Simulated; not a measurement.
## Geometry relaxation of CdS (part 1 of 2)

The run: geometry relaxation of CdS (Fm-3m, 2 atoms in the cell). Method and program: DFT, PBE, PAW with the program's default frozen-core files, scalar-relativistic, no spin polarisation.

The structure was built on a prototype by a generator; it need not be a known phase. It belongs to a series of runs on one base structure; here: cell relaxed at zero pressure. Figures and captions count atoms from 1; the log counts them from 0 in places.

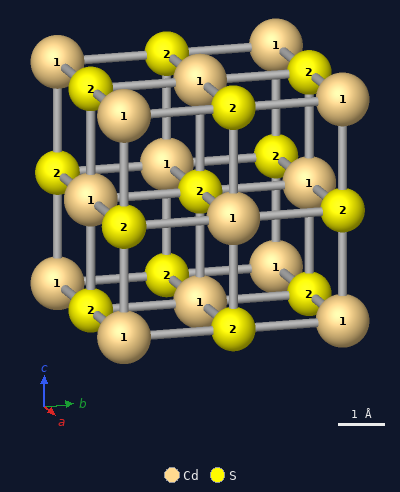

*The input geometry (ball-and-stick view of the cell 4 times as large as that of the calculation, set on its symmetry axes, seen slightly off an axis; atoms are numbered from 1 in the order of the input). An atom can appear more than once, as a periodic image.*

Results in brief

```tsv
quantity	value
outcome	converged
space group (tolerance 0.01 Å)	Fm-3m (225)
electrons treated	26
free energy	−9157.5593 eV
Fermi energy	9.711 eV
pressure	0.01 GPa
final volume	41.47 Å³
largest force (length of the vector) at the end	under 0.001 eV/Å
final cell	a = 3.885 Å, b = 3.885 Å, c = 3.885 Å, α = 60.00°, β = 60.00°, γ = 60.00°
hardware	1 thread of Arm Neoverse V2, 112 GiB of memory available, shared host
wall time	20 s
peak memory	0.36 GiB
```

Input file
```yaml
crystal:
  lattice:
    - [0.0, 2.5228479314, 2.5228479314]
    - [2.5228479314, 0.0, 2.5228479314]
    - [2.5228479314, 2.5228479314, 0.0]
  atoms:
    - { symbol: Cd, position: [0.0, 0.0, 0.0] }
    - { symbol: S, position: [0.5, 0.5, 0.5] }
kpoints:
  mp_grid: { grid: [14, 14, 14] }
scf:
  occupations: { method: fermi_dirac, width: 0.05 }
hamiltonian:
  xc: pbe
  pseudopotentials: { kind: paw }
output:
  forces: true
  stress: true
  write_density: true
  write_potential: true
  elf: true
  volumetric_format: npy
relax:
  f_tol: 0.005
  max_steps: 40
  cell: {}
```

Launch command:
```bash
dft run input.yaml --threads 1 --pin off --max-ram 3584MiB --backend cpu --events-out ev --progress --plain --runs-dir out
```

Output
```
Engine: dft, aarch64-unknown-linux-gnu
Pseudopotentials: kind: paw
Pseudopotential: Cd, paw, valence charge 20, recommended cutoff 420 eV (normal), Cd.paw
Pseudopotential: S, paw, valence charge 6, recommended cutoff 420 eV (normal), S.paw
Functional definition: PBE
  parameter kappa = 0.804
  parameter beta = 0.06672455060314922
  exchange = pbe_x(kappa = kappa, mu = beta*pi^2/3)
  correlation = pbe_c(beta = beta)
Crystal: 2 atoms, lattice volume = 32.115 Å³
Basis set: ecut = 420 eV, 609 PW (Γ), exchange–correlation on 48×48×48 points (8 copies of the dense FFT grid, shifted against one another)
Bands: 17, of which v1, the nominal top of the filled ones, is band 13 counted from 1 (12 counted from 0)
Symmetry: 48 space group operations
Space group: Fm-3m (ITA 225), of the structure as read, at distance tolerance 3.2e-5 Å
k-points: 104 of 2744
Non-local potential: Cd, projectors of the file, l = 0: 3, l = 1: 2, l = 2: 2, l = 3: 1
Non-local potential: S, projectors of the file, l = 0: 2, l = 1: 2, l = 2: 2
PAW form: soft (Blöchl's): semilocal exchange-correlation on the pseudo side does not see the compensation charge
PAW one-centre angular grid: Cd, 590 points (default); XC on 64 Gauss nodes
PAW one-centre angular grid: S, 110 points (default); XC on 64 Gauss nodes
Initial density: superposition of atomic densities (neutral atoms: chi_scale 0, normalization atom), corrected by the library's trained network
Initial wavefunctions: pseudopotential atomic-orbital guess
Functional: x = pbe(κ = 0.804, μ = 0.2195149727645171), c = pbe(β = 0.06672455060314922)
SCF iter   1: F=—  HF=-9156.788750 eV  |F-HF|=—  |Δ(HF+E_count)|=         —  Δρ=1.72e-3  dr2=1.26e-3  ethr=1.77e-3  ⟨swp⟩=4.9  Hψ=8442  notcnv=0
preconditioner: auto → none  [insulator: Δε(μ)=0.250 eV  Ē_g=13.761 eV  σ=0.050 eV  W_gap=0.58  n_scr=14 (ndim 8)  ℏωp=27.8 eV  f_vac=0.000  D(μ)=0.04/eV (n_scr^D=0)  ε∞_Penn≈5.1]
SCF iter   2: F=—  HF=-9156.788322 eV  |F-HF|=—  |Δ(HF+E_count)|=   4.28e-4  Δρ=5.47e-4  dr2=6.30e-5  ethr=4.86e-6  ⟨swp⟩=2.1  Hψ=3505  notcnv=0
SCF iter   3: F=—  HF=-9156.788309 eV  |F-HF|=—  |Δ(HF+E_count)|=   1.30e-5  Δρ=2.15e-4  dr2=8.08e-6  ethr=2.42e-7  ⟨swp⟩=2.0  Hψ=2605  notcnv=0
SCF iter   4: F=—  HF=-9156.788337 eV  |F-HF|=—  |Δ(HF+E_count)|=   2.83e-5  Δρ=1.12e-4  dr2=2.02e-6  ethr=3.11e-8  ⟨swp⟩=2.2  Hψ=2692  notcnv=0
iter 5 did not close the SCF: its close was put off for the readings that it lacked (scf_convergence_deferred on its scf_iter line)
SCF iter   5: F=-9156.788341 eV  HF=-9156.788341 eV  |F-HF|=3.26e-8  |Δ(HF+E_count)|=   3.95e-6  Δρ=1.56e-5  dr2=4.12e-8  ethr=7.75e-9  ⟨swp⟩=2.8  Hψ=3511  notcnv=0
SCF iter   6: F=-9156.788341 eV  HF=-9156.788341 eV  |F-HF|=1.27e-10  |Δ(HF+E_count)|=   4.44e-8  Δρ=1.30e-6  dr2=4.04e-10  ethr=1.58e-10  ⟨swp⟩=4.9  Hψ=9113  notcnv=0
SCF 1 converged in 6 iterations: F = -9156.788341 eV  dr2 = 4.04e-10
  greatest PAW one-centre occupation: 1.000 electrons in one spin orbital (limit 2), on the Cd atom at site 0 (counted from 0), in its partial waves of l = 0
relax step   1: F+E_penalty+E_count = -9156.78834123 eV  Δ(F+E_penalty+E_count) = +0.000e0 eV  max|allowed force component| = 2.761e-30 eV/Å  Δτ_max = 0.0000 Å  P = +33.579 GPa  Ω = 32.115 Å³  (6 SCF iters, dr2 threshold 1.00e-7 eV, accepted)
Crystal: 2 atoms, lattice volume = 37.036 Å³
Basis set: ecut = 420 eV, 725 PW (Γ), exchange–correlation on 48×48×48 points (8 copies of the dense FFT grid, shifted against one another)
Initial density: handed on by an earlier stage of this run
Initial wavefunctions: those handed on with the density
iter 1 solved again at ethr=8.09e-5 eV; its pass at ethr=3.10e-3 eV (dr2=2.10e-2 eV) is discarded
SCF iter   1: F=—  HF=-9157.430422 eV  |F-HF|=—  |Δ(HF+E_count)|=         —  Δρ=6.19e-3  dr2=2.10e-2  ethr=8.09e-5  ⟨swp⟩=1.0  Hψ=11468  notcnv=0
preconditioner: auto → none  [insulator: Δε(μ)=0.261 eV  Ē_g=13.023 eV  σ=0.050 eV  W_gap=0.67  n_scr=14 (ndim 8)  ℏωp=25.9 eV  f_vac=0.006  D(μ)=0.04/eV (n_scr^D=0)  ε∞_Penn≈5.0]
SCF iter   2: F=—  HF=-9157.425338 eV  |F-HF|=—  |Δ(HF+E_count)|=   5.08e-3  Δρ=1.89e-3  dr2=1.53e-3  ethr=8.08e-5  ⟨swp⟩=2.0  Hψ=3030  notcnv=0
SCF iter   3: F=—  HF=-9157.425176 eV  |F-HF|=—  |Δ(HF+E_count)|=   1.61e-4  Δρ=1.13e-3  dr2=3.38e-4  ethr=5.88e-6  ⟨swp⟩=2.2  Hψ=2910  notcnv=0
SCF iter   4: F=—  HF=-9157.425248 eV  |F-HF|=—  |Δ(HF+E_count)|=   7.13e-5  Δρ=4.62e-4  dr2=9.87e-5  ethr=1.30e-6  ⟨swp⟩=2.1  Hψ=2769  notcnv=0
SCF iter   5: F=—  HF=-9157.425234 eV  |F-HF|=—  |Δ(HF+E_count)|=   1.43e-5  Δρ=1.02e-4  dr2=4.55e-6  ethr=3.80e-7  ⟨swp⟩=2.4  Hψ=2628  notcnv=0
SCF iter   6: F=-9157.425235 eV  HF=-9157.425235 eV  |F-HF|=1.58e-8  |Δ(HF+E_count)|=   1.13e-6  Δρ=1.19e-5  dr2=6.78e-8  ethr=7.69e-10  ⟨swp⟩=6.0  Hψ=10602  notcnv=0
SCF 2 converged in 6 iterations: F = -9157.425235 eV  dr2 = 6.78e-8
relax step   2: F+E_penalty+E_count = -9157.42523465 eV  Δ(F+E_penalty+E_count) = -6.369e-1 eV  max|allowed force component| = 1.019e-30 eV/Å  Δτ_max = 0.0000 Å  P = +10.674 GPa  Ω = 37.036 Å³  energy of the carried Pulay correction = -1.687e-3 eV  (6 SCF iters, dr2 threshold 2.00e-7 eV, accepted)
Crystal: 2 atoms, lattice volume = 39.877 Å³
Basis set: ecut = 420 eV, 749 PW (Γ), exchange–correlation on 48×48×48 points (8 copies of the dense FFT grid, shifted against one another)
iter 1 solved again at ethr=1.27e-5 eV; its pass at ethr=3.10e-3 eV (dr2=3.31e-3 eV) is discarded
SCF iter   1: F=—  HF=-9157.542584 eV  |F-HF|=—  |Δ(HF+E_count)|=         —  Δρ=2.39e-3  dr2=3.29e-3  ethr=1.27e-5  ⟨swp⟩=1.0  Hψ=10771  notcnv=0
preconditioner: auto → none  [insulator: Δε(μ)=0.226 eV  Ē_g=12.624 eV  σ=0.050 eV  W_gap=0.54  n_scr=14 (ndim 8)  ℏωp=24.9 eV  f_vac=0.006  D(μ)=0.03/eV (n_scr^D=0)  ε∞_Penn≈4.9]
SCF iter   2: F=—  HF=-9157.541901 eV  |F-HF|=—  |Δ(HF+E_count)|=   6.83e-4  Δρ=8.11e-4  dr2=2.66e-4  ethr=1.27e-5  ⟨swp⟩=2.0  Hψ=2633  notcnv=0
SCF iter   3: F=—  HF=-9157.541910 eV  |F-HF|=—  |Δ(HF+E_count)|=   8.60e-6  Δρ=5.01e-4  dr2=7.08e-5  ethr=1.02e-6  ⟨swp⟩=2.0  Hψ=2473  notcnv=0
SCF iter   4: F=—  HF=-9157.541949 eV  |F-HF|=—  |Δ(HF+E_count)|=   3.97e-5  Δρ=1.34e-4  dr2=6.48e-6  ethr=2.72e-7  ⟨swp⟩=2.0  Hψ=2609  notcnv=0
SCF iter   5: F=-9157.541949 eV  HF=-9157.541948 eV  |F-HF|=8.44e-8  |Δ(HF+E_count)|=   7.35e-7  Δρ=2.20e-5  dr2=9.19e-8  ethr=7.69e-10  ⟨swp⟩=6.2  Hψ=11893  notcnv=0
SCF 3 converged in 5 iterations: F = -9157.541949 eV  dr2 = 9.19e-8
relax step   3: F+E_penalty+E_count = -9157.54194854 eV  Δ(F+E_penalty+E_count) = -1.167e-1 eV  max|allowed force component| = 8.875e-31 eV/Å  Δτ_max = 0.0000 Å  P = +3.056 GPa  Ω = 39.877 Å³  energy of the carried Pulay correction = -2.501e-3 eV  (5 SCF iters, dr2 threshold 2.00e-7 eV, accepted)
Crystal: 2 atoms, lattice volume = 41.142 Å³
Basis set: ecut = 420 eV, 821 PW (Γ), exchange–correlation on 48×48×48 points (8 copies of the dense FFT grid, shifted against one another)
iter 1 solved again at ethr=1.82e-6 eV; its pass at ethr=3.10e-3 eV (dr2=4.73e-4 eV) is discarded
SCF iter   1: F=—  HF=-9157.555252 eV  |F-HF|=—  |Δ(HF+E_count)|=         —  Δρ=8.69e-4  dr2=4.57e-4  ethr=1.82e-6  ⟨swp⟩=1.5  Hψ=10988  notcnv=0
preconditioner: auto → none  [insulator: Δε(μ)=0.252 eV  Ē_g=12.473 eV  σ=0.050 eV  W_gap=0.61  n_scr=14 (ndim 8)  ℏωp=24.6 eV  f_vac=0.006  D(μ)=0.03/eV (n_scr^D=0)  ε∞_Penn≈4.9]
SCF iter   2: F=—  HF=-9157.555173 eV  |F-HF|=—  |Δ(HF+E_count)|=   7.95e-5  Δρ=3.30e-4  dr2=3.87e-5  ethr=1.76e-6  ⟨swp⟩=2.0  Hψ=2656  notcnv=0
SCF iter   3: F=—  HF=-9157.555233 eV  |F-HF|=—  |Δ(HF+E_count)|=   6.02e-5  Δρ=1.86e-4  dr2=1.03e-5  ethr=1.49e-7  ⟨swp⟩=2.7  Hψ=2609  notcnv=0
SCF iter   4: F=—  HF=-9157.555236 eV  |F-HF|=—  |Δ(HF+E_count)|=   3.39e-6  Δρ=6.74e-5  dr2=1.60e-6  ethr=3.96e-8  ⟨swp⟩=2.0  Hψ=2677  notcnv=0
SCF iter   5: F=-9157.555236 eV  HF=-9157.555236 eV  |F-HF|=1.51e-8  |Δ(HF+E_count)|=   4.42e-7  Δρ=8.94e-6  dr2=1.67e-8  ethr=7.69e-10  ⟨swp⟩=6.0  Hψ=11459  notcnv=0
SCF 4 converged in 5 iterations: F = -9157.555236 eV  dr2 = 1.67e-8
relax step   4: F+E_penalty+E_count = -9157.55523604 eV  Δ(F+E_penalty+E_count) = -1.329e-2 eV  max|allowed force component| = 1.249e-30 eV/Å  Δτ_max = 0.0000 Å  P = +0.459 GPa  Ω = 41.142 Å³  energy of the carried Pulay correction = -2.833e-3 eV  (5 SCF iters, dr2 threshold 2.00e-7 eV, accepted)
Crystal: 2 atoms, lattice volume = 41.387 Å³
Basis set: ecut = 420 eV, 869 PW (Γ), exchange–correlation on 48×48×48 points (8 copies of the dense FFT grid, shifted against one another)
iter 1 solved again at ethr=1.06e-7 eV; its pass at ethr=3.10e-3 eV (dr2=2.77e-5 eV) is discarded
SCF iter   1: F=—  HF=-9157.555466 eV  |F-HF|=—  |Δ(HF+E_count)|=         —  Δρ=1.56e-4  dr2=1.50e-5  ethr=1.06e-7  ⟨swp⟩=2.0  Hψ=10108  notcnv=0
preconditioner: auto → none  [insulator: Δε(μ)=0.262 eV  Ē_g=12.446 eV  σ=0.050 eV  W_gap=0.63  n_scr=14 (ndim 8)  ℏωp=24.5 eV  f_vac=0.005  D(μ)=0.03/eV (n_scr^D=0)  ε∞_Penn≈4.9]
SCF iter   2: F=—  HF=-9157.555523 eV  |F-HF|=—  |Δ(HF+E_count)|=   5.73e-5  Δρ=6.39e-5  dr2=1.28e-6  ethr=5.79e-8  ⟨swp⟩=2.0  Hψ=2638  notcnv=0
SCF iter   3: F=—  HF=-9157.555524 eV  |F-HF|=—  |Δ(HF+E_count)|=   2.99e-7  Δρ=3.13e-5  dr2=3.11e-7  ethr=7.69e-10  ⟨swp⟩=8.0  Hψ=10533  notcnv=0
SCF iter   4: F=-9157.555524 eV  HF=-9157.555524 eV  |F-HF|=5.23e-8  |Δ(HF+E_count)|=   1.35e-7  Δρ=1.28e-5  dr2=5.70e-8  ethr=7.69e-10  ⟨swp⟩=7.4  Hψ=9979  notcnv=0
SCF 5 converged in 4 iterations: F = -9157.555524 eV  dr2 = 5.70e-8
relax step   5: F+E_penalty+E_count = -9157.55552376 eV  Δ(F+E_penalty+E_count) = -2.877e-4 eV  max|allowed force component| = 3.632e-30 eV/Å  Δτ_max = 0.0000 Å  P = +0.001 GPa  Ω = 41.387 Å³  energy of the carried Pulay correction = -2.895e-3 eV  (4 SCF iters, dr2 threshold 2.00e-7 eV, accepted)
Basis set: ecut = 420 eV, 869 PW (Γ), exchange–correlation on 54×54×54 points (8 copies of the dense FFT grid, shifted against one another)
Initial wavefunctions: pseudopotential atomic-orbital guess (no wavefunctions were taken with the density)
iter 1 solved again at ethr=5.21e-8 eV; its pass at ethr=3.10e-3 eV (dr2=1.35e-5 eV) is discarded
SCF iter   1: F=—  HF=-9157.559205 eV  |F-HF|=—  |Δ(HF+E_count)|=         —  Δρ=2.91e-4  dr2=4.03e-6  ethr=5.21e-8  ⟨swp⟩=3.0  Hψ=13143  notcnv=0
preconditioner: auto → none  [insulator: Δε(μ)=0.264 eV  Ē_g=12.444 eV  σ=0.050 eV  W_gap=0.64  n_scr=14 (ndim 8)  ℏωp=24.5 eV  f_vac=0.004  D(μ)=0.03/eV (n_scr^D=0)  ε∞_Penn≈4.9]
SCF iter   2: F=—  HF=-9157.559239 eV  |F-HF|=—  |Δ(HF+E_count)|=   3.47e-5  Δρ=1.46e-4  dr2=9.82e-7  ethr=1.55e-8  ⟨swp⟩=2.0  Hψ=2705  notcnv=0
SCF iter   3: F=—  HF=-9157.559240 eV  |F-HF|=—  |Δ(HF+E_count)|=   1.09e-7  Δρ=2.02e-5  dr2=1.16e-7  ethr=3.78e-9  ⟨swp⟩=2.0  Hψ=2705  notcnv=0
SCF iter   4: F=—  HF=-9157.559239 eV  |F-HF|=—  |Δ(HF+E_count)|=   3.55e-8  Δρ=2.83e-6  dr2=2.48e-9  ethr=4.46e-10  ⟨swp⟩=2.3  Hψ=2849  notcnv=0
SCF iter   5: F=—  HF=-9157.559239 eV  |F-HF|=—  |Δ(HF+E_count)|=  7.60e-10  Δρ=1.08e-6  dr2=2.38e-10  ethr=9.55e-12  ⟨swp⟩=2.2  Hψ=2601  notcnv=0
SCF iter   6: F=-9157.559239 eV  HF=-9157.559239 eV  |F-HF|=9.09e-12  |Δ(HF+E_count)|=  1.60e-10  Δρ=1.50e-7  dr2=4.58e-12  ethr=1.00e-12  ⟨swp⟩=4.0  Hψ=7855  notcnv=0
SCF 6 converged in 6 iterations: F = -9157.559239 eV  dr2 = 4.58e-12
relax step   6: F+E_penalty+E_count = -9157.55923948 eV  Δ(F+E_penalty+E_count) = -3.716e-3 eV  max|allowed force component| = 3.550e-30 eV/Å  Δτ_max = 0.0000 Å  P = +0.162 GPa  Ω = 41.387 Å³  stress off target by 1.62e-1 GPa  SCF on the basis re-selected at this cell (its energy is not comparable with the rows above)  (6 SCF iters)
basis re-selected at this cell: Δ(F+E_penalty+E_count) = -3.716e-3 eV, ΔP = +0.161 GPa vs the last step (what re-selecting the basis moved, of the pressure what is left beyond the Pulay correction that the steps carried, after the strain that the cell walked since its last selection, with what the two solves' SCF thresholds leave and, on support functions, any second-order correction that the steps lacked; it is no measure of the basis error at this ecutwfc). The dense FFT grid was sized anew with the basis: this SCF ran on 27×27×27 points, the steps before it on 24×24×24, so part of this shift can come from that change (see relax.cell in the input reference). This SCF's stress stands 1.62e-1 GPa from its target on what of the cell is left free (relax.cell.stress_tol is 5.00e-2 GPa) and its largest allowed force component is 3.55e-30 eV/Å (relax.f_tol is 5.00e-3 eV/Å): not within both, so this SCF does not close the relaxation
Crystal: 2 atoms, lattice volume = 41.474 Å³
iter 1 solved again at ethr=1.02e-8 eV; its pass at ethr=3.10e-3 eV (dr2=2.66e-6 eV) is discarded
SCF iter   1: F=—  HF=-9157.559250 eV  |F-HF|=—  |Δ(HF+E_count)|=         —  Δρ=6.10e-5  dr2=1.92e-6  ethr=1.02e-8  ⟨swp⟩=2.0  Hψ=10159  notcnv=0
preconditioner: auto → none  [insulator: Δε(μ)=0.263 eV  Ē_g=12.434 eV  σ=0.050 eV  W_gap=0.64  n_scr=14 (ndim 8)  ℏωp=24.5 eV  f_vac=0.004  D(μ)=0.03/eV (n_scr^D=0)  ε∞_Penn≈4.9]
SCF iter   2: F=—  HF=-9157.559262 eV  |F-HF|=—  |Δ(HF+E_count)|=   1.24e-5  Δρ=2.41e-5  dr2=1.81e-7  ethr=7.37e-9  ⟨swp⟩=2.0  Hψ=2644  notcnv=0
SCF iter   3: F=-9157.559262 eV  HF=-9157.559262 eV  |F-HF|=3.27e-11  |Δ(HF+E_count)|=   9.46e-9  Δρ=1.27e-5  dr2=4.43e-8  ethr=2.53e-10  ⟨swp⟩=7.3  Hψ=9260  notcnv=0
SCF 7 converged in 3 iterations: F = -9157.559262 eV  dr2 = 4.43e-8
relax step   7: F+E_penalty+E_count = -9157.55926233 eV  Δ(F+E_penalty+E_count) = -2.284e-5 eV  max|allowed force component| = 6.935e-30 eV/Å  Δτ_max = 0.0000 Å  P = +0.010 GPa  Ω = 41.474 Å³  energy of the carried Pulay correction = -2.392e-5 eV  (3 SCF iters, dr2 threshold 6.58e-8 eV, accepted)
iter 1 solved again at ethr=3.38e-8 eV; its pass at ethr=3.10e-3 eV (dr2=8.79e-6 eV) is discarded
SCF iter   1: F=—  HF=-9157.559265 eV  |F-HF|=—  |Δ(HF+E_count)|=         —  Δρ=1.10e-5  dr2=4.01e-8  ethr=3.38e-8  ⟨swp⟩=3.0  Hψ=13217  notcnv=0
preconditioner: auto → none  [insulator: Δε(μ)=0.264 eV  Ē_g=12.434 eV  σ=0.050 eV  W_gap=0.64  n_scr=14 (ndim 8)  ℏωp=24.5 eV  f_vac=0.004  D(μ)=0.03/eV (n_scr^D=0)  ε∞_Penn≈4.9]
SCF iter   2: F=—  HF=-9157.559282 eV  |F-HF|=—  |Δ(HF+E_count)|=   1.71e-5  Δρ=4.73e-6  dr2=7.42e-9  ethr=1.54e-10  ⟨swp⟩=2.2  Hψ=2638  notcnv=0
SCF iter   3: F=—  HF=-9157.559282 eV  |F-HF|=—  |Δ(HF+E_count)|=   4.69e-9  Δρ=2.76e-6  dr2=3.24e-9  ethr=2.85e-11  ⟨swp⟩=2.0  Hψ=2595  notcnv=0
SCF iter   4: F=-9157.559282 eV  HF=-9157.559282 eV  |F-HF|=1.64e-11  |Δ(HF+E_count)|=  3.87e-10  Δρ=2.62e-7  dr2=1.57e-11  ethr=1.00e-12  ⟨swp⟩=4.5  Hψ=8845  notcnv=0
SCF 8 converged in 4 iterations: F = -9157.559282 eV  dr2 = 1.57e-11
relax step   8: F+E_penalty+E_count = -9157.55928225 eV  Δ(F+E_penalty+E_count) = -1.992e-5 eV  max|allowed force component| = 1.874e-30 eV/Å  Δτ_max = 0.0000 Å  P = +0.010 GPa  Ω = 41.474 Å³  stress off target by 9.82e-3 GPa  SCF on the basis re-selected at this cell (its energy is not comparable with the rows above)  (4 SCF iters)
```

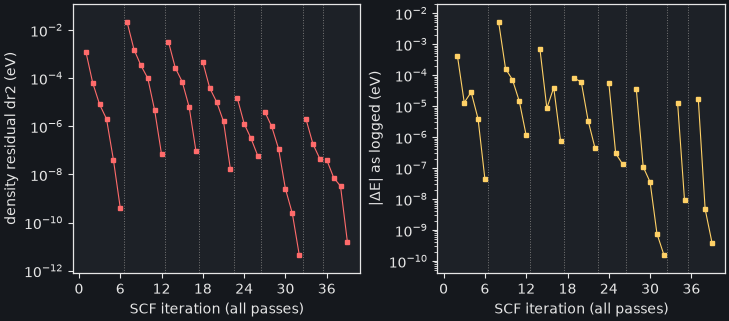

*Convergence of the self-consistent field: density residual dr2 and size of the energy change against the SCF iteration. The dotted lines part the SCF passes of the relaxation: geometry steps, rejected trials and re-solves on a re-selected basis.*

The 8 passes take 3 to 6 iterations each, 39 in all.
